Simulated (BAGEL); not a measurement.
# CHFGaNO (SMILES O=C=[N][GaH][F]): HF/6-31G(d) (density fitting with qzvpp-jkfit, spherical functions)

What is the vertical ionisation energy of CHFGaNO at HF/6-31G* (density fitting with qzvpp-jkfit, spherical functions)? 

The calculation is run with BAGEL 1.2.2.

2 further runs of the same task are left out: 2 that didn't finish.

## (1) The system as given

The species is CHFGaNO (6 atoms), meant as a singlet with charge 0. As SMILES, `O=C=[N][GaH][F]`. Geometry: a GFN2-xTB relaxation, a rough one for these elements and not checked as a minimum. This is one conformer, not always the lowest.

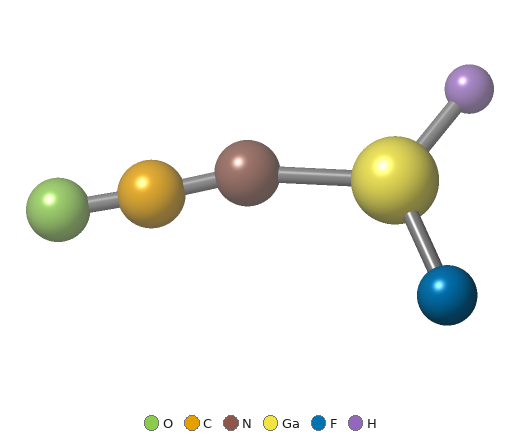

The structure, seen from a chosen angle (oxygen green, carbon amber, nitrogen brown, gallium yellow, fluorine blue, hydrogen purple).

## (2) A single-point energy at HF/6-31G(d) (density fitting with qzvpp-jkfit, spherical functions)

Contents of job.json:

```json
{ "bagel": [

{
  "title": "molecule",
  "basis": "6-31gs.json",
  "df_basis": "qzvpp-jkfit",
  "angstrom": true,
  "geometry": [
    { "atom": "O", "xyz": [    1.437640,   -2.313110,   -0.997580 ] },
    { "atom": "C", "xyz": [    0.862090,   -1.445010,   -0.504420 ] },
    { "atom": "N", "xyz": [    0.261310,   -0.576280,    0.060040 ] },
    { "atom": "Ga", "xyz": [   -0.612290,    0.970460,    0.443730 ] },
    { "atom": "F", "xyz": [   -0.751790,    2.151450,   -0.811810 ] },
    { "atom": "H", "xyz": [   -1.196960,    1.212480,    1.810040 ] }
  ]
},
{
  "title": "hf"
},
{
  "title": "print",
  "file": "orbitals.molden",
  "orbitals": true
}

]}
```

The basis set 6-31G* is read from a file made from the Basis Set Exchange's data (not shown).

Launch:

```console
$ BAGEL_NUM_THREADS=1 BAGEL job.json > job.out
```

Output:

```text
* using 1 threads per process

  ===============================================================
  ===============================================================

  *** Geometry ***

  { "atom" : "O", "xyz" : [      2.716746,     -4.371144,     -1.885153 ] },
  { "atom" : "C", "xyz" : [      1.629114,     -2.730673,     -0.953216 ] },
  { "atom" : "N", "xyz" : [      0.493804,     -1.089011,      0.113459 ] },
  { "atom" : "Ga", "xyz" : [     -1.157060,      1.833904,      0.838528 ] },
  { "atom" : "F", "xyz" : [     -1.420677,      4.065651,     -1.534099 ] },
  { "atom" : "H", "xyz" : [     -2.261927,      2.291255,      3.420480 ] },

  Number of auxiliary basis functions:      590

  Since a DF basis is specified, we compute 2- and 3-index integrals:
    o Being stored without compression. Storage requirement is 0.038 GB

  Number of basis functions:       90
  Number of electrons      :       62

    * METHOD: MOLECULE                             0.90

  *** RHF ***

  === Nuclear Repulsion ===
   307.8357707005

      * DIIS with orbital gradients will be used.

  === RHF iteration (6-31gs.json) ===
      0      -2189.93520100          0.02200940           0.27
      1      -2190.12392428          0.01526593           0.25
      2      -2190.24140362          0.00161165           0.22
      3      -2190.24294003          0.00078054           0.26
      4      -2190.24329606          0.00019067           0.22
      5      -2190.24331856          0.00004846           0.27
      6      -2190.24332083          0.00001816           0.27
      7      -2190.24332121          0.00000944           0.30
      8      -2190.24332131          0.00000348           0.31
      9      -2190.24332133          0.00000169           0.29
     10      -2190.24332134          0.00000107           0.23
     11      -2190.24332134          0.00000043           0.24
     12      -2190.24332134          0.00000021           0.22
     13      -2190.24332134          0.00000008           0.19
     14      -2190.24332134          0.00000003           0.27
     15      -2190.24332134          0.00000001           0.30
     16      -2190.24332134          0.00000001           0.29
    * SCF iteration converged.

    * Permanent dipole moment:
           (    0.445944,    -0.320407,    -0.871218) a.u.

    * METHOD: HF                                   5.10

    * METHOD: PRINT                                0.02

  ===============================================================
```

Run time: 6.6 s. Hardware: 1 thread of Intel Xeon at 2.50GHz (Skylake/Cascade Lake), shared host.

## (3) The doublet cation

Contents of hf.json:

```json
{ "bagel": [

{
  "title": "molecule",
  "basis": "6-31gs.json",
  "df_basis": "qzvpp-jkfit",
  "angstrom": true,
  "geometry": [
    { "atom": "O", "xyz": [       1.437640,      -2.313110,      -0.997580 ] },
    { "atom": "C", "xyz": [       0.862090,      -1.445010,      -0.504420 ] },
    { "atom": "N", "xyz": [       0.261310,      -0.576280,       0.060040 ] },
    { "atom": "Ga", "xyz": [      -0.612290,       0.970460,       0.443730 ] },
    { "atom": "F", "xyz": [      -0.751790,       2.151450,      -0.811810 ] },
    { "atom": "H", "xyz": [      -1.196960,       1.212480,       1.810040 ] }
  ]
},

{
  "title": "uhf",
  "charge": 1,
  "nopen": 1
},

{
  "title": "print",
  "file": "orbitals.molden",
  "orbitals": true
}

]}
```

The basis set 6-31G* is read from a file made from the Basis Set Exchange's data (not shown).

Launch:

```console
$ BAGEL_NUM_THREADS=1 BAGEL hf.json > hf.out
```

Output:

```text
* using 1 threads per process

  ===============================================================
  ===============================================================

  *** Geometry ***

  { "atom" : "O", "xyz" : [      2.716746,     -4.371144,     -1.885153 ] },
  { "atom" : "C", "xyz" : [      1.629114,     -2.730673,     -0.953216 ] },
  { "atom" : "N", "xyz" : [      0.493804,     -1.089011,      0.113459 ] },
  { "atom" : "Ga", "xyz" : [     -1.157060,      1.833904,      0.838528 ] },
  { "atom" : "F", "xyz" : [     -1.420677,      4.065651,     -1.534099 ] },
  { "atom" : "H", "xyz" : [     -2.261927,      2.291255,      3.420480 ] },

  Number of auxiliary basis functions:      590

  Since a DF basis is specified, we compute 2- and 3-index integrals:
    o Being stored without compression. Storage requirement is 0.038 GB

  Number of basis functions:       90
  Number of electrons      :       62

    * METHOD: MOLECULE                             1.01

  *** Open-shell HF ***

  === Nuclear Repulsion ===
   307.8357707005

      * DIIS with orbital gradients will be used.

  === UHF iteration (6-31gs.json) ===
      0      -2189.39704147          0.04544514           0.57
      1      -2189.55492418          0.04155052           0.39
      2      -2189.66417746          0.03242093           0.41
      3      -2189.82225078          0.00487513           0.44
      4      -2189.84158533          0.00406256           0.45
      5      -2189.85876157          0.00264072           0.44
      6      -2189.87233682          0.00122244           0.44
      7      -2189.87322673          0.00083457           0.43
      8      -2189.87434321          0.00054234           0.47
      9      -2189.87503815          0.00040604           0.43
[... 25 lines of this table left out ...]
     35      -2189.87552316          0.00000002           0.42
     36      -2189.87552316          0.00000001           0.52
     37      -2189.87552316          0.00000001           0.52
     38      -2189.87552316          0.00000001           0.48
    * SCF iteration converged.

    * S^2 (UHF) is 0.9040

    * Permanent dipole moment:
           (   -0.823894,     2.060496,    -0.477533) a.u.

    * METHOD: UHF                                 19.16

    * METHOD: PRINT                                0.02

  ===============================================================
```

Wall time 21 s (1 thread of Intel Xeon at 2.50GHz (Skylake/Cascade Lake), shared host).

## (4) Results

At HF/6-31G* (density fitting with qzvpp-jkfit, spherical functions):

| quantity | value |
| --- | --- |
| singlet CHFGaNO: total energy | -2190.24332 Eh |
| singlet CHFGaNO: dipole moment | 2.62 D |
| singlet CHFGaNO: HOMO energy | -12.13 eV |
| singlet CHFGaNO: LUMO energy | 1.19 eV |
| singlet CHFGaNO: HOMO–LUMO gap | 13.32 eV |
| doublet cation: total energy | -2189.87552 Eh |
| doublet cation: ⟨S²⟩ | 0.904 |
| vertical ionisation energy (to the doublet cation) | 10.008 eV |

**Reading.** The vertical ionisation energy comes to 10.01 eV (966 kJ/mol). The negative HOMO energy of the first species, 12.13 eV, lies 2.13 eV above that difference. ⟨S²⟩ (doublet cation) is 0.90 where a pure doublet has 0.75: the reference is spin-contaminated.
